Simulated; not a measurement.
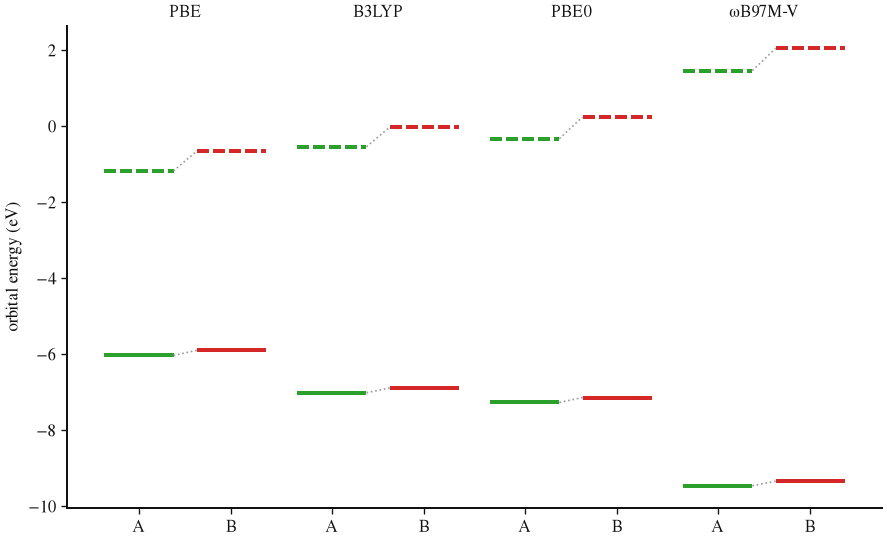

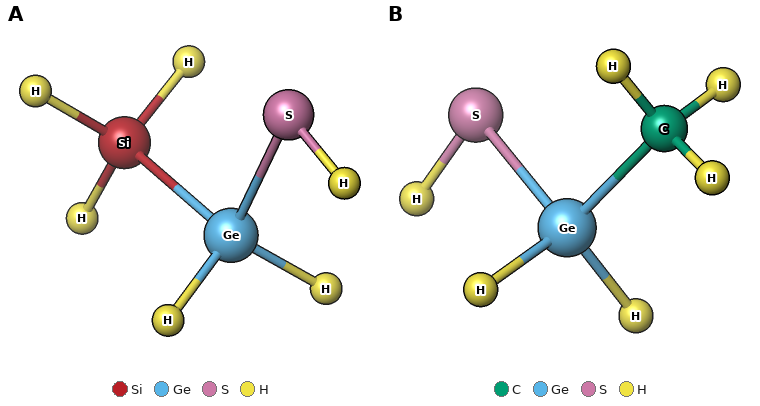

One change: A, GeSiH₆S (SMILES [SiH3][GeH2][SH]), becomes B, CH₆GeS (SMILES [CH3][GeH2][SH]). SiH₃ on Ge is replaced by CH₃. HOMO (solid) and LUMO (dashed) computed in def2-TZVPP at PBE0-D4/def2-TZVP geometries, both minima by their frequencies, gas phase. Empty levels above zero depend strongly on the basis.

**What does the change do to HOMO and LUMO?**

PBE: the HOMO rises by 0.13 eV, the LUMO rises by 0.52 eV, and the separation goes from 4.86 to 5.24 eV. B3LYP: the HOMO rises by 0.12 eV, the LUMO rises by 0.51 eV, and the separation goes from 6.47 to 6.86 eV. PBE0: the HOMO rises by 0.13 eV, the LUMO rises by 0.57 eV, and the separation goes from 6.94 to 7.38 eV. ωB97M-V: the HOMO rises by 0.12 eV, the LUMO rises by 0.59 eV, and the separation goes from 10.92 to 11.39 eV.

**Do the functionals agree on the effect?**

They agree on the direction for both levels; the HOMO shift lies between 0.12 and 0.13 eV and the LUMO shift between 0.51 and 0.59 eV, while the separations themselves differ by up to 6.1 eV between functionals.
